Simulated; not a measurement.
## Si₂H₇Cl: nudged elastic band

Si₂H₇Cl, computed with RHF/def2-SVP.

It belongs to a series of runs on one base structure; here: band between the two ends. Figures and captions count atoms from 1; the log counts them from 0 in places.

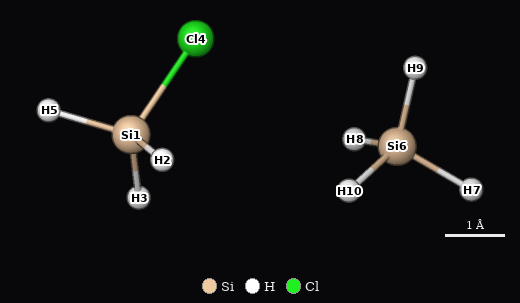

Figure 1. The starting structure (ball-and-stick view, seen at a tilt; atoms are numbered from 1 in the order of the input). Bond lengths as drawn: Cl–Si 2.08 Å and H–Si 1.47 to 1.48 Å.

Input:
```yaml
crystal:
  periodic: [false, false, false]
  atoms:
    - { symbol: Si, position_ang: [-0.545947, -0.863241, -0.357482] }
    - { symbol: H, position_ang: [-0.748136, -1.257797, 1.048061] }
    - { symbol: H, position_ang: [0.888586, -0.874018, -0.696837] }
    - { symbol: Cl, position_ang: [-1.270873, 1.068109, -0.608963] }
    - { symbol: H, position_ang: [-1.294606, -1.760335, -1.255563] }
    - { symbol: Si, position_ang: [1.467074, 3.03356, 1.503128] }
    - { symbol: H, position_ang: [2.497159, 3.705575, 2.331926] }
    - { symbol: H, position_ang: [1.860253, 3.111645, 0.077775] }
    - { symbol: H, position_ang: [0.16154, 3.702239, 1.707639] }
    - { symbol: H, position_ang: [1.37115, 1.611665, 1.914615] }
basis:
  gaussian: { orbitals: def2-SVP }
hamiltonian:
  xc: hf
neb:
  order_check: false
  images: 5
  f_tol: 0.05
  max_iterations: 60
  final_atoms:
    - { symbol: Si, position_ang: [0.16819369, 0.61252825, -0.8253771] }
    - { symbol: H, position_ang: [-0.14983338, -0.61640597, 3.59212835] }
    - { symbol: H, position_ang: [1.18686804, 0.07849429, -1.75242316] }
    - { symbol: Cl, position_ang: [-1.41939406, 1.34399698, -1.96719676] }
    - { symbol: H, position_ang: [-0.34587579, -0.4908999, 0.01133734] }
    - { symbol: Si, position_ang: [1.01664229, 2.38905491, 0.48157678] }
    - { symbol: H, position_ang: [2.13823158, 1.90334715, 1.32277708] }
    - { symbol: H, position_ang: [1.50501589, 3.4654865, -0.4112134] }
    - { symbol: H, position_ang: [-0.05838182, 2.91651368, 1.3536438] }
    - { symbol: H, position_ang: [0.34473357, -0.12471389, 3.85904607] }
  initial_path:
    images:
      - { positions_ang: [[-0.545947, -0.863241, -0.357482], [-0.748136, -1.257797, 1.048061], [0.888586, -0.874018, -0.696837], [-1.270873, 1.068109, -0.608963], [-1.294606, -1.760335, -1.255563], [1.467074, 3.03356, 1.503128], [2.497159, 3.705575, 2.331926], [1.860253, 3.111645, 0.077775], [0.16154, 3.702239, 1.707639], [1.37115, 1.611665, 1.914615]] }
      - { positions_ang: [[-0.36756248, -0.57051636, -0.24538911], [-0.50787647, -0.84260773, 1.29487969], [1.04914529, -0.58174453, -0.62956467], [-1.1749402, 1.30456055, -0.64366138], [-1.09993615, -1.55996151, -1.0142108], [1.29711668, 2.75107756, 1.27374086], [2.36113312, 3.10655938, 2.11941568], [1.70953902, 3.07027794, -0.05450178], [0.08637073, 3.44220726, 1.65665305], [1.03321046, 1.35754943, 1.90693746]] }
      - { positions_ang: [[-0.18917796, -0.27779171, -0.13329622], [-0.26761695, -0.42741846, 1.54169837], [1.20970458, -0.28947106, -0.56229233], [-1.07900741, 1.54101211, -0.67835977], [-0.90526629, -1.35958801, -0.77285859], [1.12715936, 2.46859512, 1.04435371], [2.22510724, 2.50754376, 1.90690537], [1.55882505, 3.02891087, -0.18677857], [0.01120146, 3.18217553, 1.60566709], [0.69527093, 1.10343386, 1.89925993]] }
      - { positions_ang: [[-0.01079344, 0.01493293, -0.02120332], [-0.02735742, -0.01222919, 1.78851706], [1.37026387, 0.0028024, -0.49502], [-0.98307461, 1.77746366, -0.71305815], [-0.71059644, -1.15921452, -0.53150639], [0.95720204, 2.18611268, 0.81496657], [2.08908136, 1.90852814, 1.69439505], [1.40811107, 2.98754381, -0.31905535], [-0.06396781, 2.92214379, 1.55468114], [0.35733139, 0.84931829, 1.89158239]] }
      - { positions_ang: [[0.04886893, 0.21413137, -0.28926125], [-0.06818274, -0.21362145, 2.38972082], [1.30913192, 0.02803303, -0.91415438], [-1.12851443, 1.63297477, -1.13110435], [-0.58902289, -0.93644298, -0.35055848], [0.97701546, 2.25376009, 0.70383664], [2.10546477, 1.90680114, 1.57052239], [1.44041267, 3.14685804, -0.3497747], [-0.06210581, 2.92026709, 1.48766869], [0.35313212, 0.5246409, 2.54740362]] }
      - { positions_ang: [[0.10853131, 0.41332981, -0.55731917], [-0.10900806, -0.41501371, 2.99092458], [1.24799998, 0.05326366, -1.33328877], [-1.27395424, 1.48848587, -1.54915055], [-0.46744934, -0.71367144, -0.16961057], [0.99682887, 2.3214075, 0.59270671], [2.12184817, 1.90507415, 1.44664974], [1.47271428, 3.30617227, -0.38049405], [-0.06024382, 2.91839038, 1.42065625], [0.34893285, 0.1999635, 3.20322484]] }
      - { positions_ang: [[0.16819369, 0.61252825, -0.8253771], [-0.14983338, -0.61640597, 3.59212835], [1.18686804, 0.07849429, -1.75242316], [-1.41939406, 1.34399698, -1.96719676], [-0.34587579, -0.4908999, 0.01133734], [1.01664229, 2.38905491, 0.48157678], [2.13823158, 1.90334715, 1.32277708], [1.50501589, 3.4654865, -0.4112134], [-0.05838182, 2.91651368, 1.3536438], [0.34473357, -0.12471389, 3.85904607]] }
```

Launch command:
```bash
dft run input.yaml --threads 1 --pin off --max-ram 2048MiB --backend cpu --events-out ev --progress --plain --runs-dir out
```

The program's output:
```
Engine: dft, aarch64-unknown-linux-gnu
Functional definition: HF
  exchange = exact_x
  correlation = 0
913 factors; integrals over basis functions are off by at most 1.5e-4 eV
mean field evaluation 1: about -28329.5616 eV, gradient 1.6e1 eV
mean field evaluation 2: about -28329.5628 eV, gradient 1.6e1 eV
mean field evaluation 4: about -28330.8050 eV, gradient 1.7e0 eV
mean field evaluation 8: about -28330.8180 eV, gradient 1.9e-4 eV
mean field -28330.81801250 eV, -1041.1383586410 hartree, gradient 1.4e-5 eV, S^2 0.000000; 0 other end points of the search recorded, 0 dependent functions left out
the calculation of the forces begins
reference -28330.81801250 eV, -1041.1383586410 hartree; 26, 26 occupied and 63, 63 virtual orbitals, 913 factors
907 factors; integrals over basis functions are off by at most 4.0e-4 eV
mean field evaluation 16: about -28330.2017 eV, gradient 2.1e-1 eV
mean field -28330.20167720 eV, -1041.1157087367 hartree, gradient 1.4e-5 eV, S^2 0.000000; 0 other end points of the search recorded, 0 dependent functions left out
[... from here on the field's lines of each further geometry are left out, up to the last ...]
NEB iter   1: max|band force component| = 4.967e0 eV/Å  barrier→ = 7.6374 eV  barrier← = 7.0211 eV  Δτ_max = 0.2000 Å  (184 SCF iters)
NEB iter   2: max|band force component| = 2.164e0 eV/Å  barrier→ = 5.5166 eV  barrier← = 4.9002 eV  Δτ_max = 0.1993 Å  (126 SCF iters)
NEB iter   3: max|band force component| = 1.811e0 eV/Å  barrier→ = 4.8172 eV  barrier← = 4.2009 eV  Δτ_max = 0.2000 Å  (114 SCF iters)
NEB iter   4: max|band force component| = 9.173e-1 eV/Å  barrier→ = 4.4256 eV  barrier← = 3.8092 eV  Δτ_max = 0.1963 Å  (111 SCF iters)
NEB iter   5: max|band force component| = 9.152e-1 eV/Å  barrier→ = 4.1023 eV  barrier← = 3.4860 eV  Δτ_max = 0.1968 Å  (110 SCF iters)
NEB iter   6: max|band force component| = 9.255e-1 eV/Å  barrier→ = 3.5979 eV  barrier← = 2.9816 eV  Δτ_max = 0.0995 Å  (111 SCF iters)
NEB iter   7: max|band force component| = 7.788e-1 eV/Å  barrier→ = 3.2835 eV  barrier← = 2.6672 eV  Δτ_max = 0.0996 Å  (104 SCF iters)
NEB iter   8: max|band force component| = 5.683e-1 eV/Å  barrier→ = 3.1541 eV  barrier← = 2.5378 eV  Δτ_max = 0.1005 Å  (102 SCF iters)
NEB iter   9: max|band force component| = 1.333e0 eV/Å  barrier→ = 3.1368 eV  barrier← = 2.5205 eV  CI = image 3  Δτ_max = 0.1912 Å  (104 SCF iters)
NEB iter  10: max|band force component| = 1.824e0 eV/Å  barrier→ = 3.6530 eV  barrier← = 3.0367 eV  CI = image 3  Δτ_max = 0.1965 Å  (108 SCF iters)
NEB iter  11: max|band force component| = 1.845e0 eV/Å  barrier→ = 4.1463 eV  barrier← = 3.5299 eV  CI = image 3  Δτ_max = 0.1995 Å  (109 SCF iters)
NEB iter  12: max|band force component| = 1.488e0 eV/Å  barrier→ = 4.4068 eV  barrier← = 3.7904 eV  CI = image 3  Δτ_max = 0.1855 Å  (109 SCF iters)
NEB iter  13: max|band force component| = 1.099e0 eV/Å  barrier→ = 4.2865 eV  barrier← = 3.6702 eV  CI = image 3  Δτ_max = 0.1225 Å  (110 SCF iters)
NEB iter  14: max|band force component| = 7.698e-1 eV/Å  barrier→ = 4.1424 eV  barrier← = 3.5261 eV  CI = image 3  Δτ_max = 0.2000 Å  (108 SCF iters)
NEB iter  15: max|band force component| = 5.160e-1 eV/Å  barrier→ = 4.0464 eV  barrier← = 3.4300 eV  CI = image 3  Δτ_max = 0.2000 Å  (110 SCF iters)
NEB iter  16: max|band force component| = 3.700e-1 eV/Å  barrier→ = 3.9903 eV  barrier← = 3.3740 eV  CI = image 3  Δτ_max = 0.1829 Å  (109 SCF iters)
NEB iter  17: max|band force component| = 3.820e-1 eV/Å  barrier→ = 3.9703 eV  barrier← = 3.3540 eV  CI = image 3  Δτ_max = 0.0925 Å  (106 SCF iters)
NEB iter  18: max|band force component| = 2.746e-1 eV/Å  barrier→ = 3.9644 eV  barrier← = 3.3480 eV  CI = image 3  Δτ_max = 0.0926 Å  (105 SCF iters)
NEB iter  19: max|band force component| = 1.480e-1 eV/Å  barrier→ = 3.9613 eV  barrier← = 3.3450 eV  CI = image 3  Δτ_max = 0.0926 Å  (106 SCF iters)
NEB iter  20: max|band force component| = 9.166e-2 eV/Å  barrier→ = 3.9604 eV  barrier← = 3.3441 eV  CI = image 3  Δτ_max = 0.0849 Å  (108 SCF iters)
NEB iter  21: max|band force component| = 7.746e-2 eV/Å  barrier→ = 3.9601 eV  barrier← = 3.3437 eV  CI = image 3  Δτ_max = 0.0595 Å  (111 SCF iters)
NEB iter  22: max|band force component| = 6.060e-2 eV/Å  barrier→ = 3.9601 eV  barrier← = 3.3437 eV  CI = image 3  Δτ_max = 0.0435 Å  (110 SCF iters)
the calculation of the forces begins
reference -28330.19988717 eV, -1041.1156429543 hartree; 26, 26 occupied and 63, 63 virtual orbitals, 910 factors
915 factors; integrals over basis functions are off by at most 9.4e-4 eV
mean field evaluation 736: about -28326.8371 eV, gradient 2.0e0 eV
mean field -28326.85799694 eV, -1040.9928307536 hartree, gradient 3.8e-5 eV, S^2 0.000000; 1 other end points of the search recorded, 0 dependent functions left out
the calculation of the forces begins
reference -28326.85799694 eV, -1040.9928307536 hartree; 26, 26 occupied and 63, 63 virtual orbitals, 915 factors
NEB iter  23: max|band force component| = 4.995e-2 eV/Å  barrier→ = 3.9600 eV  barrier← = 3.3437 eV  CI = image 3  Δτ_max = 0.0000 Å  (250 SCF iters)
```

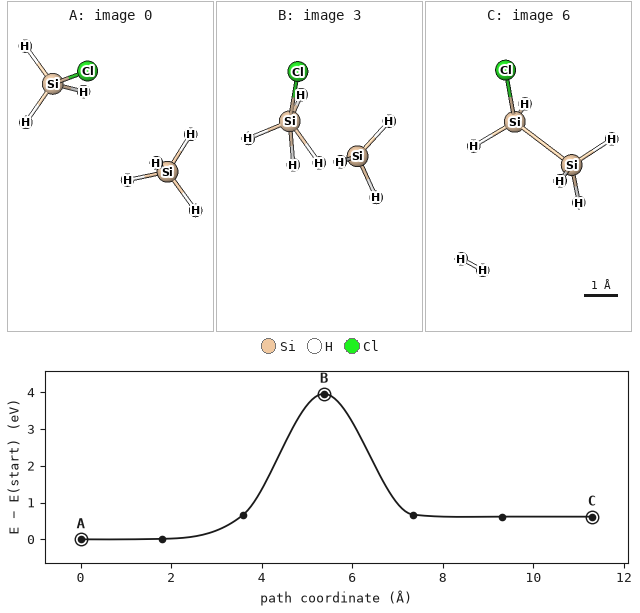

Figure 2. Images of the last band (counted from 0; ball-and-stick, seen at a tilt) above the energy along the path; the line is a cubic interpolation that uses the forces. The highest image is number 3, 3.960 eV above the start and 3.344 eV above the end (the climbing image); the end lies 0.616 eV above the start. The path is 11.29 Å long. The band converged in 23 iterations.

```
Total energy: -28326.85799694 eV, -1040.9928307536 hartree
Atom 0 at    -0.016975     0.133339     0.016669 Å, force     0.006843     0.012722     0.003666 eV/Å
Atom 1 at     0.793378    -0.612827     1.291485 Å, force    -0.004607     0.006426    -0.009680 eV/Å
Atom 2 at     0.936118    -0.511382    -0.889777 Å, force     0.000595     0.004941     0.003280 eV/Å
Atom 3 at    -0.890861     1.521859    -1.428219 Å, force     0.005402    -0.013569     0.012819 eV/Å
Atom 4 at    -1.269210    -0.330211     0.618491 Å, force     0.000101     0.002696     0.001682 eV/Å
Atom 5 at     0.904644     2.374793     1.105469 Å, force    -0.008485    -0.010485     0.002384 eV/Å
Atom 6 at     1.744062     2.324715     2.327234 Å, force    -0.001046     0.000204    -0.000234 eV/Å
Atom 7 at     1.671992     2.932877    -0.018944 Å, force     0.005247     0.000561    -0.003973 eV/Å
Atom 8 at    -0.355707     3.083170     1.380978 Å, force     0.001650     0.000515    -0.000749 eV/Å
Atom 9 at     0.868758     0.561069     1.260913 Å, force    -0.005700    -0.004011    -0.009196 eV/Å
Dipole moment:     0.293770    -0.015256     0.431400 e Å
this run last wrote the band of iteration 23 to [file]
```

The last band as extended XYZ (Å, eV, eV/Å):
```
10
Properties=species:S:1:pos:R:3:forces:R:3 image=0 energy=-28330.81801
Si   -0.5459   -0.8632   -0.3575    0.0017   0.0082   0.0143
H    -0.7481   -1.2578    1.0481    0.0037  -0.0018  -0.0107
H     0.8886   -0.8740   -0.6968   -0.0173   0.0011   0.0009
Cl   -1.2709    1.0681   -0.6090    0.0077  -0.0130  -0.0058
H    -1.2946   -1.7603   -1.2556    0.0043   0.0041   0.0006
Si    1.4671    3.0336    1.5031   -0.0146  -0.0022   0.0178
H     2.4972    3.7056    2.3319   -0.0090  -0.0084  -0.0097
H     1.8603    3.1116    0.0778   -0.0048  -0.0003   0.0089
H     0.1615    3.7022    1.7076    0.0261  -0.0134  -0.0057
H     1.3712    1.6117    1.9146    0.0023   0.0257  -0.0105
10
Properties=species:S:1:pos:R:3:forces:R:3 image=1 energy=-28330.80520
Si   -0.4920   -0.7778   -0.3398   -0.0188  -0.0307  -0.0013
H    -0.1890   -0.6546    1.0957   -0.0144  -0.0072   0.0000
H     0.6566   -1.3493   -1.0639    0.0059  -0.0067  -0.0003
Cl   -0.8721    1.1159   -1.1040   -0.0011   0.0118  -0.0027
H    -1.6931   -1.6072   -0.5405    0.0014  -0.0054  -0.0126
Si    1.3911    2.9518    1.5194    0.0083   0.0077  -0.0047
H     2.1665    3.5154    2.6493    0.0072   0.0180   0.0026
H     1.8522    3.5623    0.2523   -0.0015   0.0063   0.0039
H    -0.0473    3.2325    1.7226    0.0024   0.0009   0.0112
H     1.6134    1.4885    1.4731    0.0107   0.0053   0.0038
10
Properties=species:S:1:pos:R:3:forces:R:3 image=2 energy=-28330.15898
Si   -0.1914   -0.4385   -0.2147   -0.1334  -0.4143  -0.1392
H     0.6073   -0.4969    1.0163   -0.1502   0.0877  -0.1724
H     0.6361   -1.0787   -1.2393   -0.2080  -0.3747  -0.2278
Cl   -0.6984    1.3976   -1.0761    0.1360  -0.0481   0.2246
H    -1.4880   -1.0126    0.1471   -0.1651  -0.3938  -0.2866
Si    1.0956    2.6465    1.3922    0.1439   0.1544   0.1903
H     1.9239    2.9730    2.5640    0.1208   0.4134   0.1517
H     1.7173    3.1239    0.1379    0.0562   0.1027   0.0916
H    -0.2773    3.1807    1.5342    0.0861   0.0878   0.0821
H     1.0610    1.1825    1.4027    0.1136   0.3849   0.0857
10
Properties=species:S:1:pos:R:3:forces:R:3 image=3 energy=-28326.85800
Si   -0.0170    0.1333    0.0167    0.0068   0.0127   0.0037
H     0.7934   -0.6128    1.2915   -0.0046   0.0064  -0.0097
H     0.9361   -0.5114   -0.8898    0.0006   0.0049   0.0033
Cl   -0.8909    1.5219   -1.4282    0.0054  -0.0136   0.0128
H    -1.2692   -0.3302    0.6185    0.0001   0.0027   0.0017
Si    0.9046    2.3748    1.1055   -0.0085  -0.0105   0.0024
H     1.7441    2.3247    2.3272   -0.0010   0.0002  -0.0002
H     1.6720    2.9329   -0.0189    0.0052   0.0006  -0.0040
H    -0.3557    3.0832    1.3810    0.0016   0.0005  -0.0007
H     0.8688    0.5611    1.2609   -0.0057  -0.0040  -0.0092
10
Properties=species:S:1:pos:R:3:forces:R:3 image=4 energy=-28330.14671
Si   -0.1416    0.6297   -0.2808   -0.0048   0.0418  -0.0522
H     0.8843   -1.0221    2.0618    0.0265  -0.0315   0.0487
H     0.8666   -0.3704   -0.6879   -0.0176   0.0302   0.0065
Cl   -1.0360    1.3737   -2.0179   -0.0126  -0.0085  -0.0190
H    -1.1935   -0.0315    0.5167    0.0071   0.0163  -0.0044
Si    0.8033    2.5120    0.8007   -0.0085   0.0090  -0.0208
H     1.4932    2.1548    2.0642   -0.0185  -0.0172  -0.0229
H     1.7820    3.1322   -0.1218    0.0005   0.0267  -0.0060
H    -0.2839    3.4722    1.1002    0.0018   0.0230  -0.0053
H     1.2118   -0.3732    2.2290    0.0260  -0.0897   0.0754
10
Properties=species:S:1:pos:R:3:forces:R:3 image=5 energy=-28330.19989
Si   -0.0222    0.6976   -0.6319   -0.0051  -0.0124  -0.0058
H     0.7353   -1.2160    3.2374   -0.0018  -0.0016   0.0003
H     1.0328   -0.2199   -1.1106   -0.0057   0.0055   0.0023
Cl   -1.0631    1.4062   -2.2980    0.0015  -0.0029   0.0057
H    -0.9725   -0.0583    0.2102    0.0074   0.0063  -0.0062
Si    0.8824    2.5588    0.5081    0.0068   0.0047  -0.0004
H     1.6850    2.0947    1.6665   -0.0028   0.0022  -0.0013
H     1.7514    3.3266   -0.4144   -0.0015  -0.0026   0.0037
H    -0.2180    3.4255    0.9909   -0.0011   0.0029  -0.0012
H     0.5751   -0.5377    3.5062    0.0023  -0.0022   0.0028
10
Properties=species:S:1:pos:R:3:forces:R:3 image=6 energy=-28330.20168
Si    0.1682    0.6125   -0.8254    0.0029  -0.0087   0.0032
H    -0.1498   -0.6164    3.5921   -0.0069  -0.0064  -0.0036
H     1.1869    0.0785   -1.7524    0.0030  -0.0016  -0.0028
Cl   -1.4194    1.3440   -1.9672    0.0025   0.0062   0.0006
H    -0.3459   -0.4909    0.0113   -0.0003  -0.0023   0.0027
Si    1.0166    2.3891    0.4816   -0.0113   0.0029  -0.0031
H     2.1382    1.9033    1.3228   -0.0006  -0.0057  -0.0037
H     1.5050    3.4655   -0.4112    0.0027   0.0067  -0.0016
H    -0.0584    2.9165    1.3536    0.0008   0.0022   0.0040
H     0.3447   -0.1247    3.8590    0.0071   0.0068   0.0042
```

Key numbers:

| quantity | value |
| --- | --- |
| outcome | converged |
| highest image above the start | 3.960 eV |
| highest image above the end | 3.344 eV |
| hardware | 1 thread of Arm Neoverse V2, 24 GiB of memory available, shared host |
| wall time | 2.6 min |
| peak memory | 0.17 GiB |

Remarks:

Whether the highest image is a saddle point, and of what order, was not checked.
